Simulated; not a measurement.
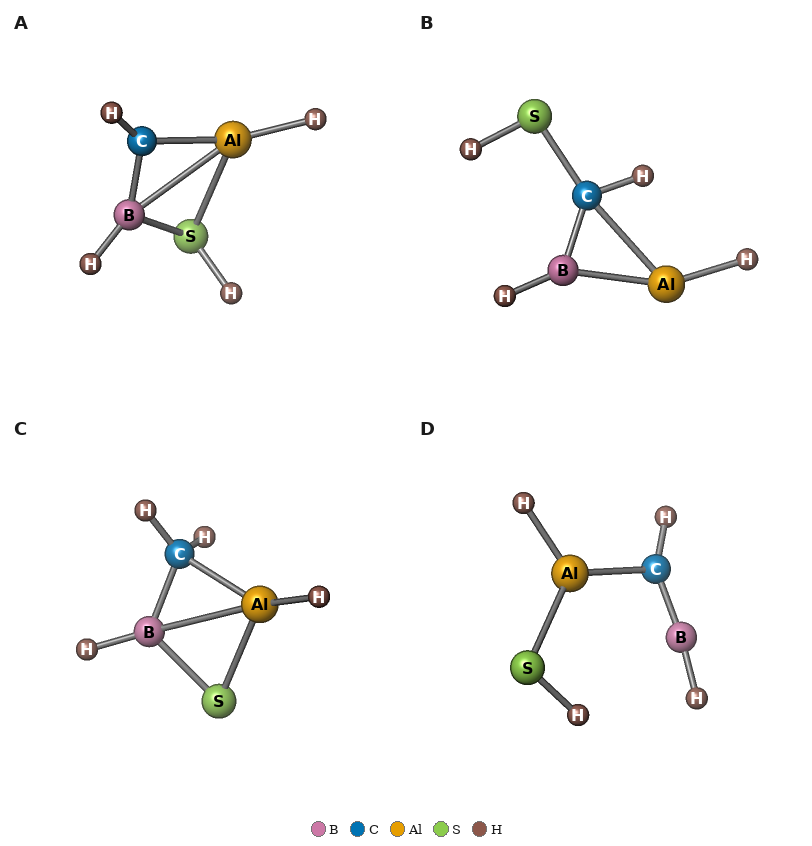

4 stationary structures of one formula. Geometries: PBE-D4/def2-SVP. Electronic energies: PBE-D4/def2-SVP, without zero-point energy. No frequency run is at hand to confirm each as a minimum. Each is one conformer, not always the lowest.

Which structure is the most stable?

C is lowest (C1); A lies 1.481 eV above it (C1), D lies 1.739 eV above it, B lies 3.266 eV above it (Cs).

Run times: 4 timed runs behind this (inputs of 8 atoms) took 13 to 52 s of wall time each, on 2 threads of Arm Neoverse V1. The hosts were shared, and the program was a development build.
